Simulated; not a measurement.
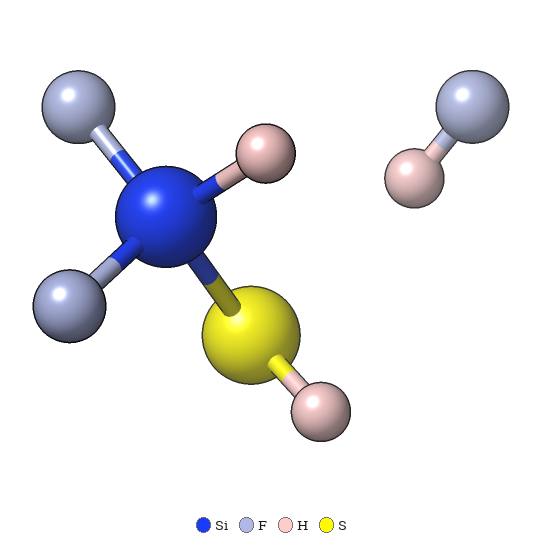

(Drawn from a calculation with the program.)

The picture shows a molecular structure as a ball-and-stick model. Every bond is drawn as one stick, whatever its order.

Describe the molecule.

The species is F₃H₃SSi. Judged by distances it falls into 2 fragments: F2H2SSi, HF. This geometry has C1 symmetry. Coordination: 1 Si tetrahedral; 1 S bent.

The PBE0-D4/def2-TZVP run behind this (8 atoms in its input) took 45 s (wall time) on 4 threads of Arm Neoverse V2. The host was shared, so the time is rough. The program was a development build.
